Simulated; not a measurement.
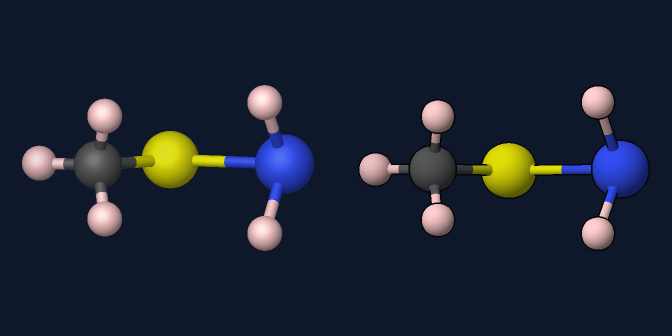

The same structure drawn twice, from different directions. Colours: carbon dark grey, sulfur yellow, silicon blue, hydrogen pink.

State: charge −1, singlet. The geometry was computed by an optimisation with PBE0-D4/def2-TZVPD. No frequency run is at hand to confirm it as a minimum.

Q: Which formula does it have?

A: CH₅SSi⁻, 8 atoms: 1 carbon, 5 hydrogen, 1 sulfur and 1 silicon.

Q: How many sets of symmetry-equivalent atoms are there?

A: 6: 1 C, 1 S, 1 Si, 2 H, 1 H, 2 H.

Cost: the PBE0-D4/def2-TZVPD run behind this (8 atoms in its input) took 22 s of wall time on 2 threads of Intel Xeon Platinum 8488C. The host was shared with other jobs. The program was a development build.
